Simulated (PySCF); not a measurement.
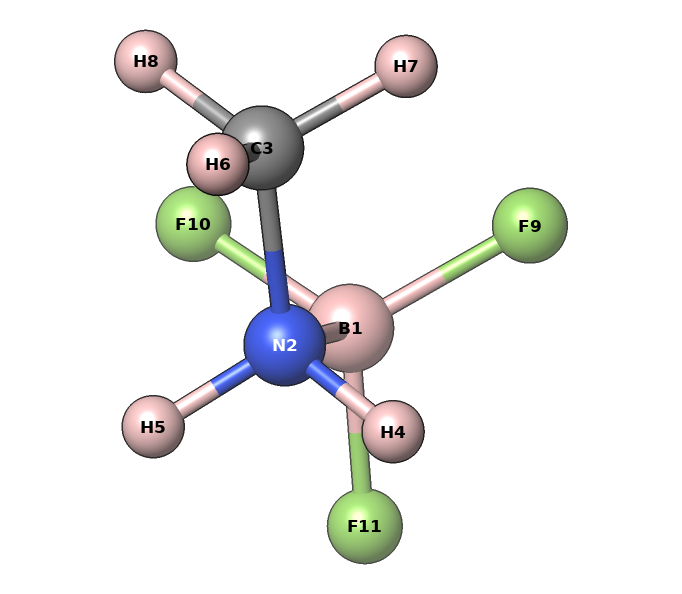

B1 lies behind N2. The molecule seen a little off the N2–B1 bond, N2 in front. Depth is shown by fading: the farther an atom, the more it takes the colour of the background. Computed geometry: PBE0-D3(BJ)/def2-SVP optimisation. No frequency run is at hand to confirm it as a minimum.

**What is the torsion angle C3–N2–B1–F9? The sign is positive where the front bond must turn clockwise to cover the back bond.**

59°, synclinal (gauche). The bonds about N2–B1 are staggered.

Time and hardware: the PBE0-D3(BJ)/def2-SVP geometry optimisation behind this (11 atoms in its input) took 45 s of wall time on one thread of Arm Neoverse V1, with a peak memory of 0.43 GiB. The host was shared, so the time is rough.
